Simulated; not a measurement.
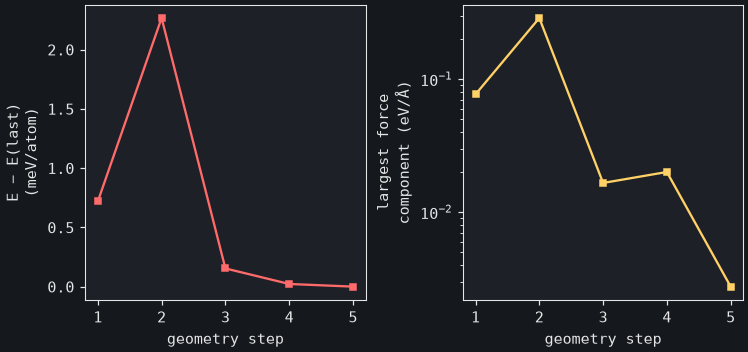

History of a geometry optimisation. The volume is held, while cell shape and atoms may move. A closing SCF on a freshly chosen basis isn't drawn.

- system: PaS (Cmcm, 4 atoms in the cell)
- method: DFT PBEsol, scalar-relativistic, plane waves, PAW; cutoff 420 eV, 6×6×6 k-mesh, Gaussian smearing of 0.05 eV, collinear spins

### How did it end, and what did it gain?

The optimisation met its thresholds at geometry 5, counting the start as the first. The energy fell by about 0.72 meV/atom from the first step to the last. Step 2 went uphill and was rejected by the line search. The largest force component goes from about 0.077 eV/Å at the start to 2.7 × 10⁻³ eV/Å at the end, with a peak of 0.29 eV/Å at step 2.

The PBEsol fixed-volume relaxation behind this (4 atoms in its input) took 37 s of wall time on 4 threads (processor not recorded). The program was a development build.
